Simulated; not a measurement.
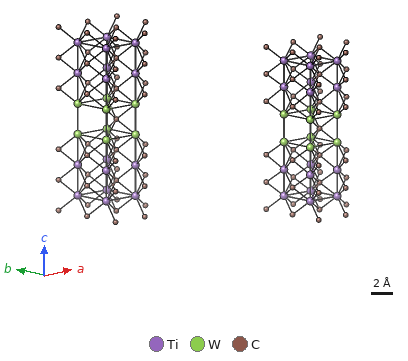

Two geometries of solid Ti₃W₂C₅ (a generated structure, set up in P-6m2) (coarse preliminary run), drawn at one scale. One is the start of a relaxation, the other its converged end. A ball-and-stick model of the cell of the calculation, seen from a free direction.

Method: DFT PBE, scalar-relativistic, plane waves, PAW. (plane-wave cutoff 420 eV; k-point mesh 6 × 6 × 1; occupations gaussian; smearing width 0.1 eV; no spin polarisation; cell and atoms relaxed; force threshold 0.04 eV/Å; at most 70 steps)

Q: Which one is relaxed?

A: The right one is the relaxed one. The largest moves relative to the cell, 0.075 Å, are those of Ti atoms. Largest moves by element: Ti 0.075 Å, W 0.036 Å, C 0.036 Å. The volume changes by −24.7 %, with a = b 3.224 → 2.974 Å (−7.7 %), c 15.722 → 13.909 Å (−11.5 %). Among the contacts that change: Ti–Ti 3.144 → 2.706 Å, Ti–W 3.144 → 2.821 Å, W–W 3.144 → 2.854 Å, C–Ti 2.437 → 2.163 Å. Among the angles between lasting bonds that change: C–Ti–C 82.8° → 86.8°, Ti–C–Ti 82.8° → 86.8°, Ti–C–Ti 80.4° → 76.5°. The space group stays P-6m2 (No. 187). After 4 accepted moves (5 points after the start) the energy has fallen by 679 meV per atom. Largest force component: 1.5 eV/Å at the start, 0.016 eV/Å at the end. Pressure: −44.56 GPa at the start and −0.15 GPa at the end. The SCF was repeated once at an unchanged geometry on a basis and grid sized afresh for the cell, which shifted the energy by 1.9 meV per atom at most.

Run time: the PBE cell relaxation behind this (10 atoms in its input) took 69 s (wall time) on one thread of Intel Xeon at 2.5 GHz (Skylake/Cascade Lake), with a peak memory of 0.42 GiB. Launch command: `dft run input.yaml --threads 1 --pin off --max-ram 2560MiB --backend cpu --events-out ev --progress --plain --runs-dir out`. The host was shared with other jobs. The program was a development build.
